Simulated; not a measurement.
# Breaking a chain at one bond: linear Sb chain

Runs of a linear Sb chain, by PBE; each point is a run of its own. Spin–orbit coupling is left out. Both spins are treated alike. The vertical scale is logarithmic.

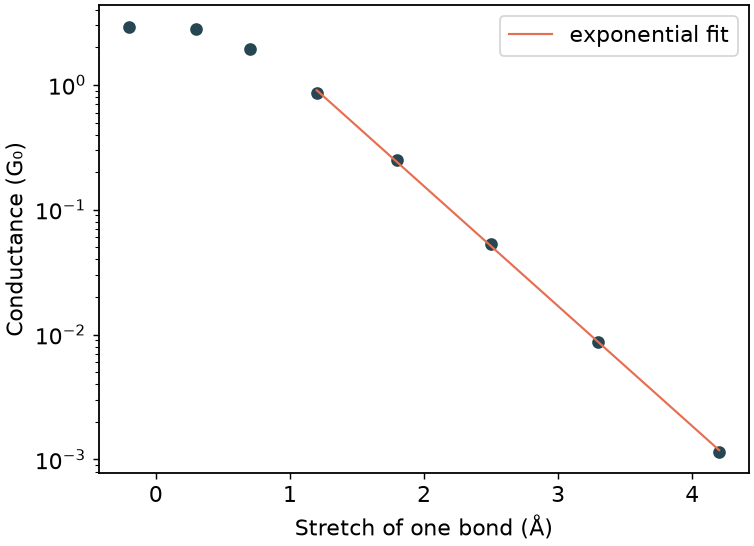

With the bond near its usual length the chain conducts 2.93 G₀; stretched by 4.2 Å it has 0.0012 G₀ left. Beyond 0.9 Å of stretch the conductance falls by a factor e for every 0.45 Å, which is a decay of β = 2.21 per Å. Single conductances are uncertain: the largest of the program's own error estimates, for steps of the potential in the leads, reaches 16 %, and others add to it.

```
Stretch of one bond (Å)  Conductance (G₀)
                   −0.2               2.9
                    0.3               2.8
                    0.7               2.0
                    1.2              0.86
                    1.8              0.25
                    2.5             0.053
                    3.3            0.0088
                    4.2            0.0012
```

Values given without a source come from calculations.

Measured cost of this study's runs, whether or not they are used above (SCF, transmission and DOS, PBE, Sb, 12 atoms, k-mesh 1×1×4, cutoff 420 eV): 8 runs, 44 to 50 s each, on 4 threads of Arm Neoverse V1, shared host.
